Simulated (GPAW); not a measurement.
# Transmission: Cu chain with one O atom in line

The transmission of a Cu chain with one O atom in line, at zero bias (PBE in GPAW, DZP basis). The grey steps count the channels that the perfect lead has open at each energy, the most that could pass. The atoms stand where they were built, without relaxation. Both spins are treated alike.

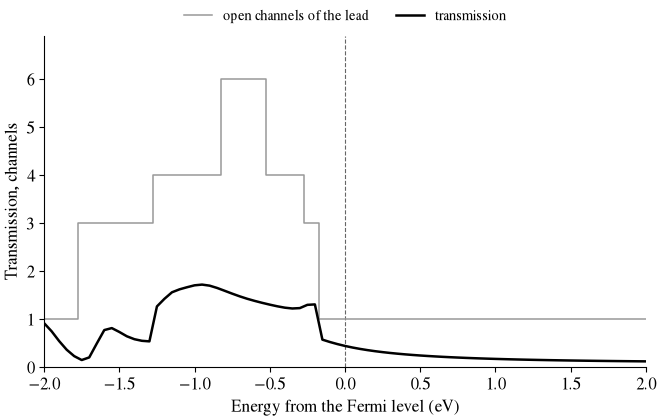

At the Fermi level the lead offers one channel for each spin, of which 0.444 gets through. That makes a conductance of 0.444 G₀ (G₀ = 2e²/h) at low temperature; averaged over the energies that count at 500 K it is 0.460 G₀. The leads are straight, evenly spaced chains, which a free chain of such atoms needn't be.

Unless a measurement is named, the values are calculated.

Cost of the run (GPAW, transmission, PBE, LCAO, Cu10O, 11 atoms, k-mesh 1×1×3, basis dzp, transverse mesh 1×1): 44 s of wall time on 1 thread of Arm Neoverse V2, shared host.
